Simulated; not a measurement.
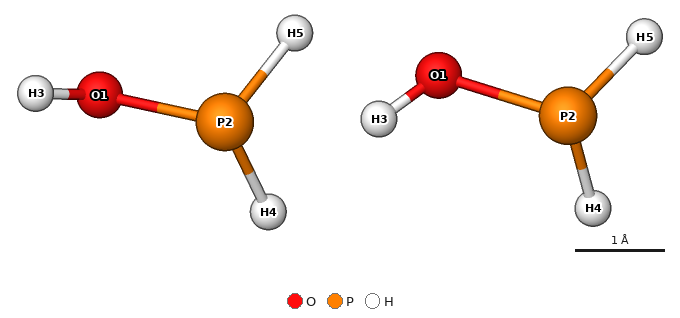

Two geometries of PH3O, drawn at one scale. One is the start of a relaxation, the other its converged end. Style: ball-and-stick. Shown at a tilt.

Theory: RHF/def2-TZVP. Set-up: no spin polarisation; force threshold 0.015 eV/Å; at most 40 steps.

**Which one is relaxed?**

The left one is the relaxed one. The run was meant to prepare an end point of a later path (inversion) calculation, from a guessed geometry; whether the relaxed structure still is that end point isn't judged here. H3 moves most after the best rigid fit: 0.32 Å. By element the largest moves are H 0.32 Å, O 0.25 Å, P 0.08 Å. Near-neighbour distances that change, for instance: P2–H4 1.340 → 1.406 Å, O1–P2 1.662 → 1.628 Å, O1–H3 0.914 → 0.941 Å. Bond angles that change, for instance: P2–O1–H3 110.2° → 112.2°. Among other motions, groups turn about O1–P2 by about 45°. Over 5 accepted moves (7 points after the start) the energy falls by 0.182 eV. Largest force component: 2.3 eV/Å at the start, 0.0099 eV/Å at the end. The line search rejected the trial steps at points 3, 6 of the run, counted from 0. The run took 12 s on 1 thread of Intel(R) Xeon(R) Processor @ 2.50GHz (Skylake/Cascade Lake), on a shared host, peak memory 0.13 GiB.
